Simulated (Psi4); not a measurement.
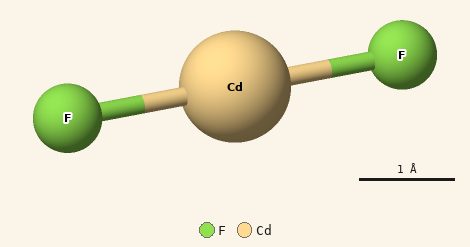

**Figure 1.** The structure (ball-and-stick view, seen at a tilt). Sticks mark near contacts.

Single-point calculation, with input and output: CdF$_{2}$

System: CdF$_{2}$.
Method: r2SCAN/def2-TZVPD, RKS, core potentials def2 (Psi4 1.11).

The geometry comes from this level: PBE0-D4/def2-TZVP.

Input file (job.dat):
```
memory 1.6 GB

molecule {
  F      2.75654350     1.61212536     1.66976200
  Cd    -0.00699199    -0.04062911    -0.00831479
  F     -2.77014953    -1.69376153    -1.68639159
  units au
  symmetry c1
}

set basis def2-TZVPD
set puream true
set scf_type pk
set dft_radial_points 15
set dft_spherical_points 26

e = energy('r2scan')
```

Machine: 1 thread of AMD EPYC (Zen 3), 64 GiB of memory available, shared host.

Launch command:
```bash
psi4 -n 1 job.dat job.out
```

Log:
```
Psi4 1.11 release

   => Loading Basis Set <=

    Name: DEF2-TZVPD
    Role: ORBITAL
    Keyword: BASIS

    !!!  WARNING: ECP capability is in beta. Please check occupations closely.  !!!

         ---------------------------------------------------------
                                   SCF
                              RKS Reference
                        1 Threads,   1525 MiB Core
         ---------------------------------------------------------

  ==> Geometry <==

    Molecular point group: c1
    Full point group: C1v

    Geometry (in Bohr), charge = 0, multiplicity = 1:

       Center              X                  Y                   Z               Mass
    ------------   -----------------  -----------------  -----------------  -----------------
         F            0.000064831799     0.000007537027     3.631055279814    18.998403162730
         CD           0.000064831799     0.000007537027    -0.000014460046   113.903365090000
         F           -0.000453525522    -0.000052724656    -3.630968585794    18.998403162730

  Running in c1 symmetry.

  Rotational constants: A = 31033177.88237  B =      0.12017  C =      0.12017 [cm^-1]
  Rotational constants: A = 930351267690.57397  B =   3602.57046  C =   3602.57045 [MHz]
  Nuclear repulsion =  110.299829782792955

  Charge       = 0
  Multiplicity = 1
  Electrons    = 38
  Nalpha       = 19
  Nbeta        = 19

  ==> Algorithm <==

  SCF Algorithm Type is PK.
  DIIS enabled.
  MOM disabled.
  Fractional occupation disabled.
  Guess Type is SAD.
  Energy threshold   = 1.00e-06
  Density threshold  = 1.00e-06
  Integral threshold = 1.00e-12

  ==> Primary Basis <==

  Basis Set: DEF2-TZVPD
    Blend: DEF2-TZVPD
    Number of shells: 42
    Number of basis functions: 120
    Number of Cartesian functions: 138
    Spherical Harmonics?: true
    Max angular momentum: 3

  Core potential: DEF2-TZVPD
    Number of shells: 4
    Number of ECP primitives: 14
    Number of ECP core electrons: 28
    Max angular momentum: 3

  ==> DFT Potential <==

   => LibXC <=

    Version 7.1.2

   => Composite Functional: R2SCAN <=

    r2SCAN Meta-GGA XC Functional  (0.1021/acs.jpclett.0c02405)

    Deriv               =              1
    GGA                 =           TRUE
    Meta                =           TRUE

    Exchange Hybrid     =          FALSE
    MP2 Hybrid          =          FALSE

   => Exchange Functionals <=

    1.0000   XC_MGGA_X_R2SCAN

   => Correlation Functionals <=

    1.0000   XC_MGGA_C_R2SCAN

   => LibXC Density Thresholds  <==

    XC_MGGA_C_R2SCAN:  1.00E-15
    XC_MGGA_X_R2SCAN:  1.00E-11

   => Molecular Quadrature <=

    Radial Scheme          =       TREUTLER
    Pruning Scheme         =           NONE
    Nuclear Scheme         =       TREUTLER

    Blocking Scheme        =         OCTREE
    BS radius alpha        =              1
    Pruning alpha          =              1
    Radial Points          =             15
    Spherical Points       =             26
    Total Points           =           1126
    Total Blocks           =             18
    Max Points             =            133
    Max Functions          =            113
    Weights Tolerance      =       1.00E-15

  ==> Integral Setup <==

  Using in-core PK algorithm.
   Calculation information:
      Number of atoms:                   3
      Number of AO shells:              42
      Number of primitives:             67
      Number of atomic orbitals:       138
      Number of basis functions:       120

      Integral cutoff                 1.00e-12
      Number of threads:                 1

  Performing in-core PK
  Using 52714860 doubles for integral storage.
  We computed 345867 shell quartets total.
  Whereas there are 408156 unique shell quartets.

  ==> DiskJK: Disk-Based J/K Matrices <==

    J tasked:                  Yes
    K tasked:                   No
    wK tasked:                  No
    Memory [MiB]:             1135
    Schwarz Cutoff:          1E-12

  Cached 100.0% of DFT collocation blocks in 0.009 [GiB].

  Minimum eigenvalue in the overlap matrix is 1.5641035285E-03.
  Reciprocal condition number of the overlap matrix is 3.1228228236E-04.
    Using symmetric orthogonalization.

  ==> Pre-Iterations <==

  SCF Guess: Superposition of Atomic Densities via on-the-fly atomic UHF (no occupation information).

   -------------------------
    Irrep   Nso     Nmo
   -------------------------
     A        120     120
   -------------------------
    Total     120     120
   -------------------------

  ==> Iterations <==

                        Total Energy        Delta E     RMS |[F,P]|

   @RKS iter SAD:  -366.60426351756428   -3.66604e+02   0.00000e+00
   @RKS iter   1:  -367.28230067837927   -6.78037e-01   8.01067e-03 ADIIS/DIIS
   @RKS iter   2:  -363.03618167325089    4.24612e+00   2.69617e-02 ADIIS/DIIS
   @RKS iter   3:  -367.58260151345314   -4.54642e+00   2.26217e-03 ADIIS/DIIS
   @RKS iter   4:  -367.59398479697523   -1.13833e-02   1.13934e-03 ADIIS/DIIS
   @RKS iter   5:  -367.59832552045259   -4.34072e-03   4.12429e-04 ADIIS/DIIS
   @RKS iter   6:  -367.59918801174160   -8.62491e-04   7.80088e-05 DIIS
   @RKS iter   7:  -367.59921326172810   -2.52500e-05   2.35246e-05 DIIS
   @RKS iter   8:  -367.59921538837659   -2.12665e-06   1.06840e-05 DIIS
   @RKS iter   9:  -367.59921593733287   -5.48956e-07   6.69836e-07 DIIS
  Energy and wave function converged.

  ==> Post-Iterations <==

   Electrons on quadrature grid:
      Ntotal   =   37.9694651943 ; deviation = -3.053e-02

    Orbital Energies [Eh]
    ---------------------

    Doubly Occupied:

       1A    -24.413219     2A    -24.413182     3A     -4.212342
       4A     -2.699673     5A     -2.699673     6A     -2.695779
       7A     -1.083596     8A     -1.072991     9A     -0.565417
      10A     -0.547068    11A     -0.547068    12A     -0.546610
      13A     -0.546292    14A     -0.400751    15A     -0.383503
      16A     -0.307254    17A     -0.307254    18A     -0.289253
      19A     -0.289253

    Virtual:

      20A     -0.157493    21A     -0.034922    22A     -0.034922
      23A      0.035144    24A      0.074616    25A      0.122166
      26A      0.122166    27A      0.138999    28A      0.153200
      29A      0.160027    30A      0.160027    31A      0.224472
      32A      0.224472    33A      0.274125    34A      0.284314
      35A      0.348027    36A      0.363761    37A      0.412712
      38A      0.430293    39A      0.470366    40A      0.470366
      41A      0.482952    42A      0.584831    43A      0.590949
      44A      0.625799    45A      0.655742    46A      0.660249
      47A      0.660249    48A      0.702738    49A      0.702738
      50A      0.758799    51A      0.758799    52A      0.820413
      53A      1.068108    54A      1.068109    55A      1.083111
      56A      1.124413    57A      1.261653    58A      1.336370
      59A      1.826759    60A      1.826759    61A      1.842772
      62A      2.017260    63A      2.249297    64A      2.249297
      65A      2.263694    66A      2.266153    67A      2.274104
      68A      2.276161    69A      2.368267    70A      2.370502
      71A      2.370502    72A      2.371160    73A      2.395252
      74A      2.554196    75A      2.554196    76A      2.563455
      77A      2.564228    78A      2.598237    79A      2.598237
      80A      2.599984    81A      2.599984    82A      2.645647
      83A      2.914187    84A      3.050020    85A      3.390856
      86A      3.390856    87A      3.438619    88A      3.438619
      89A      3.737055    90A      3.834873    91A      4.315030
      92A      4.332842    93A      6.939723    94A      6.982591
      95A      7.025402    96A      7.025402    97A      7.026855
      98A      7.026855    99A      7.028344   100A      7.032493
     101A      7.039494   102A      7.039494   103A      7.043862
     104A      7.047941   105A      7.079406   106A      7.079406
     107A      8.408970   108A      8.574929   109A      8.575247
     110A      8.582167   111A      8.582752   112A      8.619320
     113A      8.619321   114A      8.658173   115A      8.658175
     116A      8.674064   117A     36.672172   118A     57.192978
     119A     57.195393   120A    115.384256

    Final Occupation by Irrep:
              A
    DOCC [    19 ]
    NA   [    19 ]
    NB   [    19 ]

  @RKS Final Energy:  -367.59921593733287

   => Energetics <=

    Nuclear Repulsion Energy =            110.2998297827929548
    One-Electron Energy =                -796.4602614186555911
    Two-Electron Energy =                 355.1436068019688150
    DFT Exchange-Correlation Energy =     -36.5823911034390079
    Empirical Dispersion Energy =           0.0000000000000000
    VV10 Nonlocal Energy =                  0.0000000000000000
    Total Energy =                       -367.5992159373328718

Computation Completed

Properties will be evaluated at   0.000000,   0.000000,   0.000000 [a0]

Properties computed using the SCF density matrix

 Multipole Moments:

 ------------------------------------------------------------------------------------
     Multipole            Electronic (a.u.)      Nuclear  (a.u.)        Total (a.u.)
 ------------------------------------------------------------------------------------

 L = 1.  Multiply by 2.5417464519 to convert [e a0] to [Debye]
 Dipole X            :          0.0027288           -0.0022016            0.0005272
 Dipole Y            :          0.0003172           -0.0002559            0.0000613
 Dipole Z            :         -0.0007070            0.0004910           -0.0002160
 Magnitude           :                                                    0.0005730

 ------------------------------------------------------------------------------------

	total time  =          5 seconds =       0.08 minutes

    Psi4 run time: 0:00:05.63
```

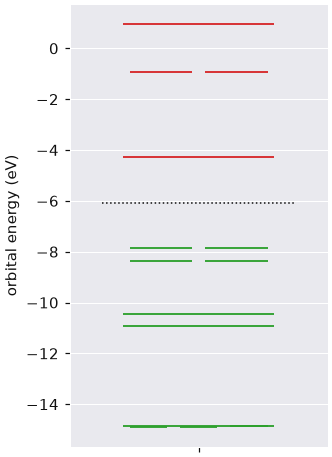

**Figure 2.** Orbital energies near the frontier; the dotted line parts filled from empty levels, and levels within 0.02 eV of each other stand side by side. Highest filled −7.87 eV, lowest empty −4.29 eV, 3.58 eV apart.

Summary:

- outcome: converged
- total energy: −367.599216 hartree
- basis functions: 120
- HOMO: −7.87 eV
- LUMO: −4.29 eV
- dipole moment: 0.00 D
- wall time: 7.5 s
- peak memory: 0.59 GiB

These settings are looser than, or depart from, a standard set-up, so the numbers are not reference values for this system.
